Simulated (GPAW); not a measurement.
# PBE/sz(dzp) (scalar-relativistic datasets, andersen dynamics) run of SnH3Cl (SMILES [Cl][SnH3])

Aim: molecular dynamics of SnH3Cl. Input form: an ASE script.

Program for the calculation: GPAW 26.7.0.

4 further runs of the same task are left out: 1 for a known fault of the program, 3 set aside as unsound or not needed.

### Step 1. The molecule

SnH3Cl: 5 atoms, total charge 0, spin state singlet. As SMILES, `[Cl][SnH3]`. The coordinates come from a PBE0-D4/def2-TZVP relaxation. The run starts from this shape.

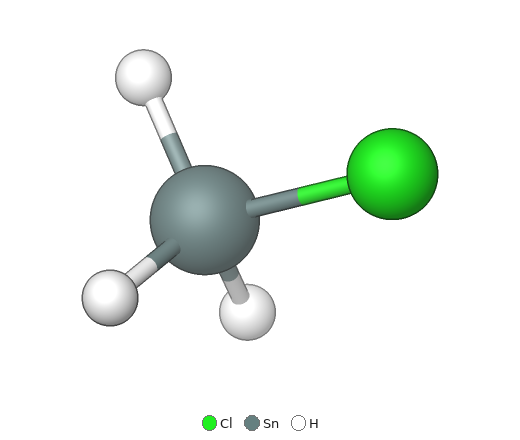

Viewed from a chosen angle; chlorine green, tin teal, hydrogen white.

### Step 2. Molecular dynamics at PBE/sz(dzp) (scalar-relativistic datasets, andersen dynamics)

File molecule_md.py:

```python
import numpy as np
from ase import Atoms, units
from ase.md.andersen import Andersen
from ase.md.velocitydistribution import MaxwellBoltzmannDistribution, Stationary, ZeroRotation
from ase.units import Bohr
from gpaw import GPAW
from gpaw.utilities.adjust_cell import adjust_cell

# Geometry
positions_bohr = np.array(
              [[ -3.475962,   0.628145,   1.946229],
               [  0.319175,  -0.084093,  -0.184248],
               [ -0.227712,   0.685782,  -3.254864],
               [  0.987760,  -3.201574,   0.209949],
               [  2.491037,   1.832845,   1.204511]])
molecule = Atoms(['Cl', 'Sn', 'H', 'H', 'H'], positions=positions_bohr * Bohr)
adjust_cell(molecule, 4.5, h=0.22)

# Ground state
dft = GPAW(mode='lcao',
           basis='sz(dzp)',
           h=0.22,
           xc='PBE',
           maxiter=120,
           symmetry='off',
           txt='molecule.txt')
molecule.calc = dft

rng = np.random.default_rng(324)
MaxwellBoltzmannDistribution(molecule, temperature_K=300, rng=rng)
Stationary(molecule)
ZeroRotation(molecule)
dyn = Andersen(molecule, timestep=1.0 * units.fs, temperature_K=300, andersen_prob=0.05, rng=rng, trajectory='md.traj', logfile='-')
dyn.run(30)
```

Run with:

```sh
$ python3 -u molecule_md.py | tee molecule_md.out
```

The log of the run:

```text
molecule_md.py:30: DeprecationWarning: Use thermalize_momenta
  MaxwellBoltzmannDistribution(molecule, temperature_K=300, rng=rng)
Time[ps]      Etot[eV]     Epot[eV]     Ekin[eV]    T[K]
0.0000         -11.4925     -11.9589       0.4664   721.7
0.0010         -11.4884     -11.8912       0.4028   623.3
0.0020         -11.4869     -11.8578       0.3710   574.0
0.0030         -11.4867     -11.8946       0.4078   631.0
0.0040         -11.4925     -11.9917       0.4992   772.5
0.0050         -11.4818     -12.0836       0.6018   931.2
0.0060         -11.4802     -12.1073       0.6271   970.2
0.0070         -11.4954     -12.0600       0.5647   873.7
0.0080         -11.4915     -11.9648       0.4733   732.4
0.0090         -11.5054     -11.8620       0.3567   551.8
0.0100         -11.5034     -11.7813       0.2779   429.9
0.0110         -11.4785     -11.7689       0.2904   449.3
0.0120         -11.4779     -11.7871       0.3092   478.5
0.0130         -11.4803     -11.8327       0.3524   545.2
0.0140         -11.4535     -11.8901       0.4366   675.5
0.0150         -11.4526     -11.9319       0.4793   741.6
0.0160         -11.4532     -11.9590       0.5057   782.5
0.0170         -11.4614     -11.9724       0.5111   790.7
0.0180         -11.4600     -11.9796       0.5196   803.9
0.0190         -11.4621     -11.9890       0.5269   815.3
0.0200         -11.4741     -11.9909       0.5167   799.5
0.0210         -11.5660     -11.9701       0.4041   625.2
0.0220         -11.5645     -11.9395       0.3751   580.3
0.0230         -11.6320     -12.0014       0.3695   571.7
0.0240         -11.6998     -12.0639       0.3641   563.4
0.0250         -11.6601     -12.0897       0.4296   664.6
0.0260         -11.6608     -12.0862       0.4254   658.3
0.0270         -11.6626     -12.0537       0.3911   605.1
0.0280         -11.6712     -12.0050       0.3338   516.4
0.0290         -11.6744     -11.9264       0.2520   389.9
0.0300         -11.6741     -11.8514       0.1773   274.4
```

molecule.txt (excerpt; [...] marks lines left out):

```text
[...]
Number of symmetries: 1
[...]
  Number of IBZ points: 1
[...]
basis functions: 16
Spin-components: 1 (collinear spins)
Bands:           16
[...]
  Valence electrons: 24.0
[...]
  Grid points: [56 56 56]
  Charge: 0.0  # |e|
[...]
    cutoffs:
[...]
occupation numbers:
  # Zero width
[...]
xc functional:
  name: PBE with 2 nearest neighbor stencil
[...]
|iter     |     time |      energy | eigst |  dens |
[...]
|iter:   1| 00:01:26 |  -11.931181 |      c|       |
[...]
Converged in 7 steps
[...]
dipole moment: (0.186259, 0.033538, -0.105521)  # |e|*Ang
Fermi level: -5.491
[...]
|iter:   6| 00:01:31 |  -11.851407c|      c| -4.01c|
Converged in 6 steps
[...]
Energy contributions relative to reference atoms: (reference = -180603.113190)
Energy contributions:
  Kinetic:          26.561525
  Coulomb:         -28.302519
  Zero:              0.256098
  External:          0.000000
  Xc:              -10.366511
  Entropy:           0.000000
  Spinorbit:         0.000000
  ----------------------------
  Free energy:     -11.851407
  Extrapolated:    -11.851407
dipole moment: (0.189520, 0.040740, -0.105850)  # |e|*Ang
Fermi level: -5.510
Eigenvalues  # (at kpt = [0.000, 0.000, 0.000])
| band index |      eig [eV] | occ [0-2] |
|------------|---------------|-----------|
|          0 |       -27.914 |     2.000 |
|        ... |               |           |
|          4 |       -27.748 |     2.000 |
|          5 |       -19.741 |     2.000 |
|          6 |       -13.367 |     2.000 |
|          7 |        -9.128 |     2.000 |
|          8 |        -8.728 |     2.000 |
|          9 |        -8.480 |     2.000 |
|         10 |        -7.115 |     2.000 |
|         11 |        -7.073 |     2.000 |
|         12 |        -3.947 |     0.000 |
|         13 |        -1.749 |     0.000 |
[...]
Gap: 3.126 eV
Transition (v -> c):
[...]
Forces  # eV/Ang
|        x |        y |        z |
|----------|----------|----------|
|  0.47188 | -0.01883 | -0.01282 |  # Cl   0
|  0.65235 | -0.69970 | -0.83132 |  # Sn   1
|  0.53053 | -0.30845 |  1.27380 |  # H    2
| -0.69342 |  0.95218 | -0.28864 |  # H    3
| -0.90002 |  0.05446 | -0.19946 |  # H    4
Force computation time: 0.050  # s
timing:  # [seconds]
  Total:  91.590  # ━━━━━━━━━━━━━━━━━━━━━━━━━━━━━━━━━━━━━━━━━━━━━━━━━━━━━━━━━
  Init:    2.537  # ━╸
  SCF:    73.267  # ━━━━━━━━━━━━━━━━━━━━━━━━━━━━━━━━━━━━━━━━━━━━━╸
  Forces:  1.517  # ━
  Move:   14.100  # ━━━━━━━━━
```

It took 92 s on 1 thread of Arm Neoverse V1, shared host; peak memory 0.44 GiB.

Steps, from the record of the run:

```csv
step,potential energy change (eV),largest force (eV/Å),temperature (K)
0,0.0000,1.6727,722
2,0.1011,3.2481,574
4,-0.0328,2.6031,772
6,-0.1483,1.6658,970
8,-0.0059,1.6415,732
10,0.1776,1.8215,430
12,0.1718,1.9449,478
14,0.0689,2.1159,676
16,-0.0001,2.4611,783
18,-0.0207,2.4713,804
20,-0.0319,1.8372,800
22,0.0194,2.5008,580
24,-0.1050,1.8005,563
26,-0.1273,1.1718,658
28,-0.0460,1.0036,516
30,0.1075,1.4139,274
```

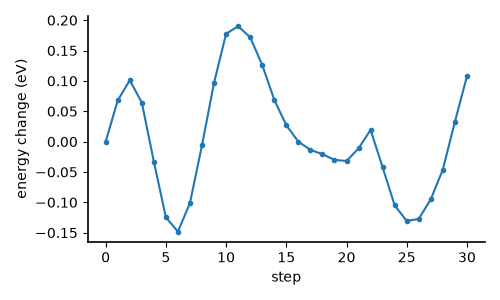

Energy along the run.
